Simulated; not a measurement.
**Single-point calculation of C5H8Cl2PTi**

The run: single-point calculation of C5H8Cl2PTi (TiCpCl2(PH3)), multiplicity 2. Method and program: UKS revPBE0-d3bjatm/def2-TZVPPP.

The geometry comes from this level: r2SCAN-D4/def2-SVP.

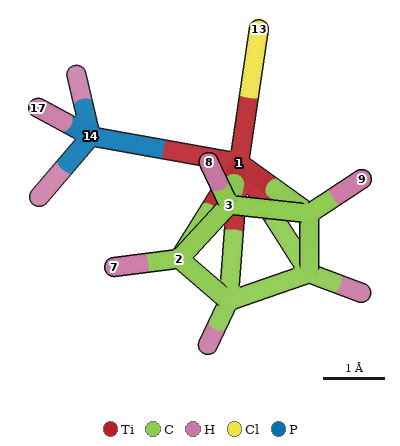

Fig. 1: The structure (stick view, seen at a tilt; atoms are numbered from 1 in the order of the input). Sticks mark near contacts. Bond lengths as drawn: Cl–Ti 2.27 to 2.28 Å, C–C 1.42 to 1.43 Å, C–H 1.09 Å, C–Ti 2.28 to 2.40 Å, H–P 1.42 Å and P–Ti 2.52 Å.

Input
```yaml
crystal:
  periodic: [false, false, false]
  atoms:
    - {symbol: Ti, position_ang: [0.193371, 0.705041, -0.677190]}
    - {symbol: C, position_ang: [-0.174024, -0.740409, 1.208750]}
    - {symbol: C, position_ang: [-0.992738, 0.413346, 1.344423]}
    - {symbol: C, position_ang: [-0.137791, 1.545253, 1.421588]}
    - {symbol: C, position_ang: [1.213630, 1.083352, 1.334980]}
    - {symbol: C, position_ang: [1.185524, -0.331267, 1.208463]}
    - {symbol: H, position_ang: [-0.530309, -1.769720, 1.137418]}
    - {symbol: H, position_ang: [-2.082725, 0.435062, 1.338554]}
    - {symbol: H, position_ang: [-0.461483, 2.584094, 1.499604]}
    - {symbol: H, position_ang: [2.110045, 1.705001, 1.335352]}
    - {symbol: H, position_ang: [2.053490, -0.976823, 1.072892]}
    - {symbol: Cl, position_ang: [2.053288, 0.616571, -1.987089]}
    - {symbol: Cl, position_ang: [-1.391168, 1.910065, -1.765961]}
    - {symbol: P, position_ang: [-0.606516, -1.387447, -1.835726]}
    - {symbol: H, position_ang: [0.130510, -2.600890, -1.764285]}
    - {symbol: H, position_ang: [-0.659862, -1.259096, -3.245470]}
    - {symbol: H, position_ang: [-1.903233, -1.932133, -1.626313]}
basis:
  gaussian: {orbitals: def2-TZVPPP, fitting: {mean_field: def2-universal-jkfit}}
magnetization: {spin_polarized: true, initial_magnetization: 1}
hamiltonian: {xc: {name: revPBE0}, dispersion: d3bjatm}
output: {forces: true}
```

Command:
```bash
dft run in.yaml --threads 4 --pin off --events-out ev --progress --plain --max-ram 6963MiB
```

What the program printed
```
Error: [file] can't be read: No such file or directory (os error 2)
```

What the run reported

```tsv
quantity	value
outcome	refused by the program
hardware	4 threads of Arm Neoverse V1, 23 GiB of memory available, shared host
```

A setting was made wrong on purpose: basis. The program refused the input: “[file] can't be read: No such file or directory (os error 2)”

Time and hardware: the run behind this (17 atoms in its input) lasted 0.05 s of wall time on 4 threads of Arm Neoverse V1. The machine was shared with other jobs. The program was a development build.
